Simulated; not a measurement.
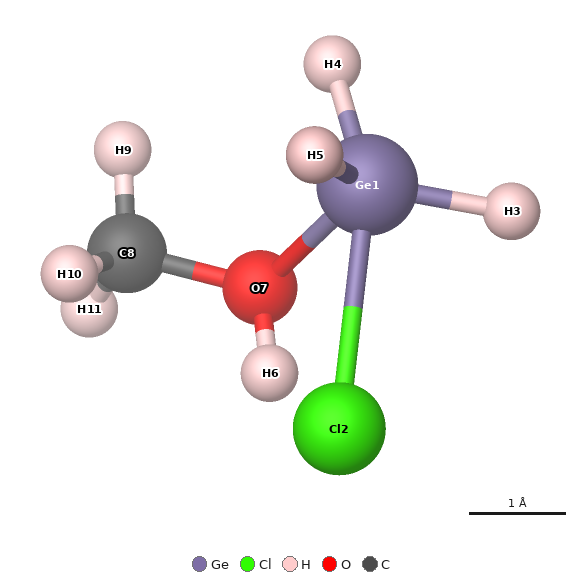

The input geometry (ball-and-stick view, seen at a tilt; atoms are numbered from 1 in the order of the input). Sticks mark near contacts.

Molecular dynamics of CH7ClGeO (part 1 of 3)

System: CH7ClGeO.
Method: UKS BLYP-D4/def2-SVP.

It belongs to a series of runs on one base structure; here: dynamics from the highest image of the converged band. Figures and captions count atoms from 1; the log counts them from 0 in places.

### The input
```yaml
crystal:
  periodic: [false, false, false]
  atoms:
    - { symbol: Ge, position_ang: [-0.544417, 1.173723, -0.752659] }
    - { symbol: Cl, position_ang: [1.378417, -0.035511, -2.154923] }
    - { symbol: H, position_ang: [-1.400521, 1.200657, -2.03489] }
    - { symbol: H, position_ang: [-1.525373, 1.297729, 0.47443] }
    - { symbol: H, position_ang: [0.530748, 2.263874, -0.52468] }
    - { symbol: H, position_ang: [0.493296, -0.94636, -0.838325] }
    - { symbol: O, position_ang: [-0.246636, -0.771196, -0.112521] }
    - { symbol: C, position_ang: [0.24396, -0.999986, 1.230239] }
    - { symbol: H, position_ang: [-0.420785, -0.467259, 1.935715] }
    - { symbol: H, position_ang: [1.284629, -0.629499, 1.336414] }
    - { symbol: H, position_ang: [0.206582, -2.086272, 1.441302] }
magnetization:
  spin_polarized: true
basis:
  gaussian: { orbitals: def2-SVP }
hamiltonian:
  xc: blyp
  dispersion: d4
md:
  timestep: 0.5
  n_steps: 200
  ensemble: nve
  temperature: 300.0
  initial_velocities: maxwell_boltzmann
  seed: 7915
```

Run as:
```bash
dft run input.yaml --threads 4 --pin off --max-ram 5120MiB --backend cpu --events-out ev --progress --plain --runs-dir out
```

### Output
```
Engine: dft, aarch64-unknown-linux-gnu
Functional definition: BLYP
  parameter beta = 0.0042
  parameter a = 0.04918
  parameter b = 0.132
  parameter c = 0.2533
  parameter d = 0.349
  exchange = b88_x(beta = beta)
  correlation = lyp_c(a = a, b = b, c = c, d = d)
1253 factors; their error is unknown
mean field evaluation 1: about -72219.4422 eV, gradient 3.8e1 eV
mean field evaluation 2: about -72204.7045 eV, gradient 7.2e1 eV
mean field evaluation 4: about -72225.0969 eV, gradient 4.6e0 eV
mean field evaluation 8: about -72225.1330 eV, gradient 1.5e-1 eV
mean field evaluation 16: about -72225.1331 eV, gradient 4.1e-5 eV
mean field -72225.13307862 eV, -2654.2246846858 hartree, gradient 4.1e-5 eV, S^2 0.000000; 0 other end points of the search recorded, 0 dependent functions left out
the calculation of the forces begins
reference -72225.13342357 eV, -2654.2246973626 hartree; 35, 35 occupied and 78, 78 virtual orbitals, 1253 factors
md step     0: t =     0.00 fs  T =   300.0 K  F+E_penalty+E_count = -72225.61018887 eV  E_kin = 0.349002 eV  conserved = -72225.26118687 eV  (29 SCF iters)
these checks for a lower state are left out or cut short: starts, cluster_reference, orbital_swaps, neighbouring_geometries, increment
1253 factors; their error is unknown
mean field -72225.12770316 eV, -2654.2244871412 hartree, gradient 1.1e-5 eV, S^2 0.000000; 0 other end points of the search recorded, 0 dependent functions left out
the calculation of the forces begins
reference -72225.12804871 eV, -2654.2244998398 hartree; 35, 35 occupied and 78, 78 virtual orbitals, 1253 factors
md step     1: t =     0.50 fs  T =   294.9 K  F+E_penalty+E_count = -72225.60418995 eV  E_kin = 0.343097 eV  conserved = -72225.26109293 eV  (32 SCF iters, 3 dispersion substeps)
[... from here on the SCF iterations and repeated set-up lines of each step are left out, up to the last step ...]
md step     2: t =     1.00 fs  T =   280.9 K  F+E_penalty+E_count = -72225.58762554 eV  E_kin = 0.326774 eV  conserved = -72225.26085124 eV  (32 SCF iters, 3 dispersion substeps)
md step     3: t =     1.50 fs  T =   261.1 K  F+E_penalty+E_count = -72225.56427627 eV  E_kin = 0.303743 eV  conserved = -72225.26053373 eV  (32 SCF iters, 3 dispersion substeps)
md step     4: t =     2.00 fs  T =   239.7 K  F+E_penalty+E_count = -72225.53911557 eV  E_kin = 0.278881 eV  conserved = -72225.26023440 eV  (32 SCF iters, 3 dispersion substeps)
md step     5: t =     2.50 fs  T =   220.7 K  F+E_penalty+E_count = -72225.51683858 eV  E_kin = 0.256799 eV  conserved = -72225.26003917 eV  (32 SCF iters, 3 dispersion substeps)
md step     6: t =     3.00 fs  T =   206.8 K  F+E_penalty+E_count = -72225.50052411 eV  E_kin = 0.240527 eV  conserved = -72225.25999661 eV  (32 SCF iters, 3 dispersion substeps)
md step     7: t =     3.50 fs  T =   198.4 K  F+E_penalty+E_count = -72225.49088873 eV  E_kin = 0.230791 eV  conserved = -72225.26009741 eV  (32 SCF iters, 3 dispersion substeps)
md step     8: t =     4.00 fs  T =   194.4 K  F+E_penalty+E_count = -72225.48639409 eV  E_kin = 0.226106 eV  conserved = -72225.26028856 eV  (32 SCF iters, 3 dispersion substeps)
md step     9: t =     4.50 fs  T =   192.2 K  F+E_penalty+E_count = -72225.48407249 eV  E_kin = 0.223578 eV  conserved = -72225.26049425 eV  (32 SCF iters, 3 dispersion substeps)
md step    10: t =     5.00 fs  T =   189.2 K  F+E_penalty+E_count = -72225.48071093 eV  E_kin = 0.220067 eV  conserved = -72225.26064388 eV  (32 SCF iters, 3 dispersion substeps)
md step    11: t =     5.50 fs  T =   183.3 K  F+E_penalty+E_count = -72225.47397838 eV  E_kin = 0.213291 eV  conserved = -72225.26068750 eV  (32 SCF iters, 3 dispersion substeps)
md step    12: t =     6.00 fs  T =   174.2 K  F+E_penalty+E_count = -72225.46322590 eV  E_kin = 0.202621 eV  conserved = -72225.26060463 eV  (32 SCF iters, 3 dispersion substeps)
md step    13: t =     6.50 fs  T =   162.8 K  F+E_penalty+E_count = -72225.44980441 eV  E_kin = 0.189393 eV  conserved = -72225.26041152 eV  (33 SCF iters, 3 dispersion substeps)
md step    14: t =     7.00 fs  T =   151.8 K  F+E_penalty+E_count = -72225.43678533 eV  E_kin = 0.176620 eV  conserved = -72225.26016518 eV  (33 SCF iters, 3 dispersion substeps)
md step    15: t =     7.50 fs  T =   144.5 K  F+E_penalty+E_count = -72225.42803248 eV  E_kin = 0.168077 eV  conserved = -72225.25995574 eV  (33 SCF iters, 3 dispersion substeps)
md step    16: t =     8.00 fs  T =   143.5 K  F+E_penalty+E_count = -72225.42678729 eV  E_kin = 0.166911 eV  conserved = -72225.25987636 eV  (25 SCF iters, 3 dispersion substeps)
md step    17: t =     8.50 fs  T =   149.8 K  F+E_penalty+E_count = -72225.43425998 eV  E_kin = 0.174287 eV  conserved = -72225.25997336 eV  (33 SCF iters, 3 dispersion substeps)
md step    18: t =     9.00 fs  T =   162.2 K  F+E_penalty+E_count = -72225.44891841 eV  E_kin = 0.188698 eV  conserved = -72225.26022042 eV  (30 SCF iters, 3 dispersion substeps)
md step    19: t =     9.50 fs  T =   177.4 K  F+E_penalty+E_count = -72225.46688753 eV  E_kin = 0.206358 eV  conserved = -72225.26052992 eV  (32 SCF iters, 3 dispersion substeps)
md step    20: t =    10.00 fs  T =   191.3 K  F+E_penalty+E_count = -72225.48329597 eV  E_kin = 0.222501 eV  conserved = -72225.26079467 eV  (32 SCF iters, 3 dispersion substeps)
md step    21: t =    10.50 fs  T =   200.3 K  F+E_penalty+E_count = -72225.49393212 eV  E_kin = 0.232999 eV  conserved = -72225.26093323 eV  (32 SCF iters, 3 dispersion substeps)
md step    22: t =    11.00 fs  T =   202.5 K  F+E_penalty+E_count = -72225.49652803 eV  E_kin = 0.235615 eV  conserved = -72225.26091288 eV  (32 SCF iters, 3 dispersion substeps)
md step    23: t =    11.50 fs  T =   198.2 K  F+E_penalty+E_count = -72225.49130147 eV  E_kin = 0.230552 eV  conserved = -72225.26074970 eV  (32 SCF iters, 3 dispersion substeps)
md step    24: t =    12.00 fs  T =   189.3 K  F+E_penalty+E_count = -72225.48072626 eV  E_kin = 0.220229 eV  conserved = -72225.26049771 eV  (32 SCF iters, 3 dispersion substeps)
md step    25: t =    12.50 fs  T =   179.2 K  F+E_penalty+E_count = -72225.46868801 eV  E_kin = 0.208454 eV  conserved = -72225.26023409 eV  (32 SCF iters, 3 dispersion substeps)
md step    26: t =    13.00 fs  T =   171.3 K  F+E_penalty+E_count = -72225.45926759 eV  E_kin = 0.199227 eV  conserved = -72225.26004040 eV  (32 SCF iters, 3 dispersion substeps)
md step    27: t =    13.50 fs  T =   168.0 K  F+E_penalty+E_count = -72225.45547202 eV  E_kin = 0.195497 eV  conserved = -72225.25997539 eV  (32 SCF iters, 3 dispersion substeps)
md step    28: t =    14.00 fs  T =   170.4 K  F+E_penalty+E_count = -72225.45831291 eV  E_kin = 0.198258 eV  conserved = -72225.26005499 eV  (32 SCF iters, 3 dispersion substeps)
md step    29: t =    14.50 fs  T =   177.3 K  F+E_penalty+E_count = -72225.46655637 eV  E_kin = 0.206310 eV  conserved = -72225.26024592 eV  (32 SCF iters, 3 dispersion substeps)
md step    30: t =    15.00 fs  T =   186.3 K  F+E_penalty+E_count = -72225.47723029 eV  E_kin = 0.216749 eV  conserved = -72225.26048129 eV  (32 SCF iters, 3 dispersion substeps)
md step    31: t =    15.50 fs  T =   194.2 K  F+E_penalty+E_count = -72225.48665894 eV  E_kin = 0.225973 eV  conserved = -72225.26068621 eV  (32 SCF iters, 3 dispersion substeps)
md step    32: t =    16.00 fs  T =   198.4 K  F+E_penalty+E_count = -72225.49162981 eV  E_kin = 0.230828 eV  conserved = -72225.26080182 eV  (32 SCF iters, 3 dispersion substeps)
md step    33: t =    16.50 fs  T =   197.3 K  F+E_penalty+E_count = -72225.49033529 eV  E_kin = 0.229540 eV  conserved = -72225.26079567 eV  (32 SCF iters, 3 dispersion substeps)
md step    34: t =    17.00 fs  T =   191.0 K  F+E_penalty+E_count = -72225.48289539 eV  E_kin = 0.222229 eV  conserved = -72225.26066617 eV  (32 SCF iters, 3 dispersion substeps)
md step    35: t =    17.50 fs  T =   181.3 K  F+E_penalty+E_count = -72225.47137825 eV  E_kin = 0.210934 eV  conserved = -72225.26044458 eV  (33 SCF iters, 3 dispersion substeps)
md step    36: t =    18.00 fs  T =   171.1 K  F+E_penalty+E_count = -72225.45928565 eV  E_kin = 0.199091 eV  conserved = -72225.26019489 eV  (33 SCF iters, 3 dispersion substeps)
md step    37: t =    18.50 fs  T =   163.8 K  F+E_penalty+E_count = -72225.45053896 eV  E_kin = 0.190540 eV  conserved = -72225.25999910 eV  (31 SCF iters, 3 dispersion substeps)
md step    38: t =    19.00 fs  T =   161.8 K  F+E_penalty+E_count = -72225.44819564 eV  E_kin = 0.188266 eV  conserved = -72225.25992929 eV  (33 SCF iters, 3 dispersion substeps)
md step    39: t =    19.50 fs  T =   166.2 K  F+E_penalty+E_count = -72225.45334167 eV  E_kin = 0.193328 eV  conserved = -72225.26001413 eV  (33 SCF iters, 3 dispersion substeps)
md step    40: t =    20.00 fs  T =   175.7 K  F+E_penalty+E_count = -72225.46465739 eV  E_kin = 0.204434 eV  conserved = -72225.26022348 eV  (33 SCF iters, 3 dispersion substeps)
md step    41: t =    20.50 fs  T =   187.7 K  F+E_penalty+E_count = -72225.47888187 eV  E_kin = 0.218399 eV  conserved = -72225.26048244 eV  (33 SCF iters, 3 dispersion substeps)
md step    42: t =    21.00 fs  T =   198.8 K  F+E_penalty+E_count = -72225.49196346 eV  E_kin = 0.231258 eV  conserved = -72225.26070563 eV  (32 SCF iters, 3 dispersion substeps)
md step    43: t =    21.50 fs  T =   205.9 K  F+E_penalty+E_count = -72225.50038849 eV  E_kin = 0.239560 eV  conserved = -72225.26082836 eV  (31 SCF iters, 3 dispersion substeps)
md step    44: t =    22.00 fs  T =   207.5 K  F+E_penalty+E_count = -72225.50220579 eV  E_kin = 0.241384 eV  conserved = -72225.26082196 eV  (31 SCF iters, 3 dispersion substeps)
md step    45: t =    22.50 fs  T =   203.5 K  F+E_penalty+E_count = -72225.49749085 eV  E_kin = 0.236794 eV  conserved = -72225.26069647 eV  (31 SCF iters, 3 dispersion substeps)
md step    46: t =    23.00 fs  T =   195.7 K  F+E_penalty+E_count = -72225.48820211 eV  E_kin = 0.227708 eV  conserved = -72225.26049383 eV  (31 SCF iters, 3 dispersion substeps)
md step    47: t =    23.50 fs  T =   186.7 K  F+E_penalty+E_count = -72225.47751213 eV  E_kin = 0.217233 eV  conserved = -72225.26027956 eV  (31 SCF iters, 3 dispersion substeps)
md step    48: t =    24.00 fs  T =   179.4 K  F+E_penalty+E_count = -72225.46877271 eV  E_kin = 0.208647 eV  conserved = -72225.26012532 eV  (31 SCF iters, 3 dispersion substeps)
md step    49: t =    24.50 fs  T =   175.6 K  F+E_penalty+E_count = -72225.46439693 eV  E_kin = 0.204313 eV  conserved = -72225.26008430 eV  (31 SCF iters, 3 dispersion substeps)
md step    50: t =    25.00 fs  T =   176.1 K  F+E_penalty+E_count = -72225.46503500 eV  E_kin = 0.204865 eV  conserved = -72225.26016985 eV  (32 SCF iters, 3 dispersion substeps)
md step    51: t =    25.50 fs  T =   179.7 K  F+E_penalty+E_count = -72225.46936721 eV  E_kin = 0.209017 eV  conserved = -72225.26035007 eV  (31 SCF iters, 3 dispersion substeps)
md step    52: t =    26.00 fs  T =   184.0 K  F+E_penalty+E_count = -72225.47459642 eV  E_kin = 0.214035 eV  conserved = -72225.26056160 eV  (31 SCF iters, 3 dispersion substeps)
md step    53: t =    26.50 fs  T =   186.3 K  F+E_penalty+E_count = -72225.47743060 eV  E_kin = 0.216696 eV  conserved = -72225.26073448 eV  (31 SCF iters, 3 dispersion substeps)
md step    54: t =    27.00 fs  T =   184.3 K  F+E_penalty+E_count = -72225.47518566 eV  E_kin = 0.214373 eV  conserved = -72225.26081231 eV  (32 SCF iters, 3 dispersion substeps)
md step    55: t =    27.50 fs  T =   177.0 K  F+E_penalty+E_count = -72225.46668331 eV  E_kin = 0.205919 eV  conserved = -72225.26076393 eV  (32 SCF iters, 3 dispersion substeps)
md step    56: t =    28.00 fs  T =   165.2 K  F+E_penalty+E_count = -72225.45274528 eV  E_kin = 0.192155 eV  conserved = -72225.26058982 eV  (32 SCF iters, 3 dispersion substeps)
md step    57: t =    28.50 fs  T =   151.2 K  F+E_penalty+E_count = -72225.43617091 eV  E_kin = 0.175844 eV  conserved = -72225.26032726 eV  (31 SCF iters, 3 dispersion substeps)
md step    58: t =    29.00 fs  T =   138.5 K  F+E_penalty+E_count = -72225.42112303 eV  E_kin = 0.161073 eV  conserved = -72225.26005007 eV  (32 SCF iters, 3 dispersion substeps)
md step    59: t =    29.50 fs  T =   130.7 K  F+E_penalty+E_count = -72225.41195124 eV  E_kin = 0.152099 eV  conserved = -72225.25985256 eV  (26 SCF iters, 3 dispersion substeps)
md step    60: t =    30.00 fs  T =   130.6 K  F+E_penalty+E_count = -72225.41172983 eV  E_kin = 0.151918 eV  conserved = -72225.25981230 eV  (25 SCF iters, 3 dispersion substeps)
md step    61: t =    30.50 fs  T =   138.5 K  F+E_penalty+E_count = -72225.42107046 eV  E_kin = 0.161119 eV  conserved = -72225.25995180 eV  (26 SCF iters, 3 dispersion substeps)
md step    62: t =    31.00 fs  T =   152.6 K  F+E_penalty+E_count = -72225.43778522 eV  E_kin = 0.177561 eV  conserved = -72225.26022458 eV  (33 SCF iters, 3 dispersion substeps)
md step    63: t =    31.50 fs  T =   169.4 K  F+E_penalty+E_count = -72225.45760497 eV  E_kin = 0.197067 eV  conserved = -72225.26053753 eV  (32 SCF iters, 3 dispersion substeps)
md step    64: t =    32.00 fs  T =   184.7 K  F+E_penalty+E_count = -72225.47561541 eV  E_kin = 0.214823 eV  conserved = -72225.26079202 eV  (32 SCF iters, 3 dispersion substeps)
md step    65: t =    32.50 fs  T =   195.0 K  F+E_penalty+E_count = -72225.48777870 eV  E_kin = 0.226856 eV  conserved = -72225.26092228 eV  (32 SCF iters, 3 dispersion substeps)
md step    66: t =    33.00 fs  T =   198.6 K  F+E_penalty+E_count = -72225.49199272 eV  E_kin = 0.231087 eV  conserved = -72225.26090540 eV  (32 SCF iters, 3 dispersion substeps)
md step    67: t =    33.50 fs  T =   195.7 K  F+E_penalty+E_count = -72225.48847861 eV  E_kin = 0.227721 eV  conserved = -72225.26075804 eV  (32 SCF iters, 3 dispersion substeps)
md step    68: t =    34.00 fs  T =   188.3 K  F+E_penalty+E_count = -72225.47952895 eV  E_kin = 0.219001 eV  conserved = -72225.26052797 eV  (32 SCF iters, 3 dispersion substeps)
md step    69: t =    34.50 fs  T =   179.2 K  F+E_penalty+E_count = -72225.46875115 eV  E_kin = 0.208468 eV  conserved = -72225.26028361 eV  (32 SCF iters, 3 dispersion substeps)
md step    70: t =    35.00 fs  T =   171.8 K  F+E_penalty+E_count = -72225.45997892 eV  E_kin = 0.199880 eV  conserved = -72225.26009918 eV  (32 SCF iters, 3 dispersion substeps)
md step    71: t =    35.50 fs  T =   168.5 K  F+E_penalty+E_count = -72225.45610091 eV  E_kin = 0.196068 eV  conserved = -72225.26003317 eV  (32 SCF iters, 3 dispersion substeps)
md step    72: t =    36.00 fs  T =   170.2 K  F+E_penalty+E_count = -72225.45815326 eV  E_kin = 0.198048 eV  conserved = -72225.26010526 eV  (32 SCF iters, 3 dispersion substeps)
md step    73: t =    36.50 fs  T =   176.0 K  F+E_penalty+E_count = -72225.46501849 eV  E_kin = 0.204732 eV  conserved = -72225.26028687 eV  (32 SCF iters, 3 dispersion substeps)
md step    74: t =    37.00 fs  T =   183.4 K  F+E_penalty+E_count = -72225.47386925 eV  E_kin = 0.213357 eV  conserved = -72225.26051252 eV  (32 SCF iters, 3 dispersion substeps)
md step    75: t =    37.50 fs  T =   189.5 K  F+E_penalty+E_count = -72225.48118624 eV  E_kin = 0.220481 eV  conserved = -72225.26070501 eV  (32 SCF iters, 3 dispersion substeps)
md step    76: t =    38.00 fs  T =   191.8 K  F+E_penalty+E_count = -72225.48396716 eV  E_kin = 0.223166 eV  conserved = -72225.26080071 eV  (32 SCF iters, 3 dispersion substeps)
md step    77: t =    38.50 fs  T =   189.1 K  F+E_penalty+E_count = -72225.48073370 eV  E_kin = 0.219968 eV  conserved = -72225.26076549 eV  (31 SCF iters, 3 dispersion substeps)
md step    78: t =    39.00 fs  T =   181.8 K  F+E_penalty+E_count = -72225.47207396 eV  E_kin = 0.211471 eV  conserved = -72225.26060253 eV  (32 SCF iters, 3 dispersion substeps)
md step    79: t =    39.50 fs  T =   172.1 K  F+E_penalty+E_count = -72225.46058448 eV  E_kin = 0.200230 eV  conserved = -72225.26035465 eV  (32 SCF iters, 3 dispersion substeps)
md step    80: t =    40.00 fs  T =   163.4 K  F+E_penalty+E_count = -72225.45017423 eV  E_kin = 0.190075 eV  conserved = -72225.26009944 eV  (32 SCF iters, 3 dispersion substeps)
md step    81: t =    40.50 fs  T =   158.9 K  F+E_penalty+E_count = -72225.44483568 eV  E_kin = 0.184908 eV  conserved = -72225.25992805 eV  (32 SCF iters, 3 dispersion substeps)
md step    82: t =    41.00 fs  T =   161.0 K  F+E_penalty+E_count = -72225.44723252 eV  E_kin = 0.187325 eV  conserved = -72225.25990801 eV  (32 SCF iters, 3 dispersion substeps)
md step    83: t =    41.50 fs  T =   169.9 K  F+E_penalty+E_count = -72225.45766515 eV  E_kin = 0.197614 eV  conserved = -72225.26005091 eV  (32 SCF iters, 3 dispersion substeps)
md step    84: t =    42.00 fs  T =   183.6 K  F+E_penalty+E_count = -72225.47390224 eV  E_kin = 0.213598 eV  conserved = -72225.26030470 eV  (32 SCF iters, 3 dispersion substeps)
md step    85: t =    42.50 fs  T =   198.9 K  F+E_penalty+E_count = -72225.49197490 eV  E_kin = 0.231394 eV  conserved = -72225.26058085 eV  (32 SCF iters, 3 dispersion substeps)
md step    86: t =    43.00 fs  T =   212.1 K  F+E_penalty+E_count = -72225.50754531 eV  E_kin = 0.246753 eV  conserved = -72225.26079214 eV  (32 SCF iters, 3 dispersion substeps)
md step    87: t =    43.50 fs  T =   220.4 K  F+E_penalty+E_count = -72225.51726816 eV  E_kin = 0.256386 eV  conserved = -72225.26088214 eV  (32 SCF iters, 3 dispersion substeps)
md step    88: t =    44.00 fs  T =   222.5 K  F+E_penalty+E_count = -72225.51969903 eV  E_kin = 0.258865 eV  conserved = -72225.26083354 eV  (32 SCF iters, 3 dispersion substeps)
md step    89: t =    44.50 fs  T =   219.1 K  F+E_penalty+E_count = -72225.51559146 eV  E_kin = 0.254927 eV  conserved = -72225.26066405 eV  (32 SCF iters, 3 dispersion substeps)
md step    90: t =    45.00 fs  T =   212.5 K  F+E_penalty+E_count = -72225.50761722 eV  E_kin = 0.247196 eV  conserved = -72225.26042140 eV  (32 SCF iters, 3 dispersion substeps)
md step    91: t =    45.50 fs  T =   205.8 K  F+E_penalty+E_count = -72225.49960078 eV  E_kin = 0.239425 eV  conserved = -72225.26017541 eV  (32 SCF iters, 3 dispersion substeps)
md step    92: t =    46.00 fs  T =   202.4 K  F+E_penalty+E_count = -72225.49540667 eV  E_kin = 0.235403 eV  conserved = -72225.26000337 eV  (32 SCF iters, 3 dispersion substeps)
md step    93: t =    46.50 fs  T =   204.4 K  F+E_penalty+E_count = -72225.49772804 eV  E_kin = 0.237763 eV  conserved = -72225.25996531 eV  (32 SCF iters, 3 dispersion substeps)
md step    94: t =    47.00 fs  T =   212.4 K  F+E_penalty+E_count = -72225.50715728 eV  E_kin = 0.247078 eV  conserved = -72225.26007917 eV  (32 SCF iters, 3 dispersion substeps)
md step    95: t =    47.50 fs  T =   224.9 K  F+E_penalty+E_count = -72225.52191239 eV  E_kin = 0.261601 eV  conserved = -72225.26031153 eV  (32 SCF iters, 3 dispersion substeps)
md step    96: t =    48.00 fs  T =   238.8 K  F+E_penalty+E_count = -72225.53836369 eV  E_kin = 0.277775 eV  conserved = -72225.26058863 eV  (32 SCF iters, 3 dispersion substeps)
md step    97: t =    48.50 fs  T =   250.4 K  F+E_penalty+E_count = -72225.55218009 eV  E_kin = 0.291356 eV  conserved = -72225.26082401 eV  (31 SCF iters, 3 dispersion substeps)
md step    98: t =    49.00 fs  T =   256.8 K  F+E_penalty+E_count = -72225.55968630 eV  E_kin = 0.298741 eV  conserved = -72225.26094489 eV  (32 SCF iters, 3 dispersion substeps)
md step    99: t =    49.50 fs  T =   256.3 K  F+E_penalty+E_count = -72225.55901955 eV  E_kin = 0.298110 eV  conserved = -72225.26090947 eV  (32 SCF iters, 3 dispersion substeps)
md step   100: t =    50.00 fs  T =   249.3 K  F+E_penalty+E_count = -72225.55079421 eV  E_kin = 0.290078 eV  conserved = -72225.26071660 eV  (32 SCF iters, 3 dispersion substeps)
md step   101: t =    50.50 fs  T =   238.7 K  F+E_penalty+E_count = -72225.53809552 eV  E_kin = 0.277682 eV  conserved = -72225.26041398 eV  (32 SCF iters, 3 dispersion substeps)
```

Cost: the BLYP-D4/def2-SVP dynamics run behind this (11 atoms in its input) took 10 min (wall time) on 4 threads of Arm Neoverse N1, with a peak memory of 0.22 GiB. The host was shared, and the program was a development build.
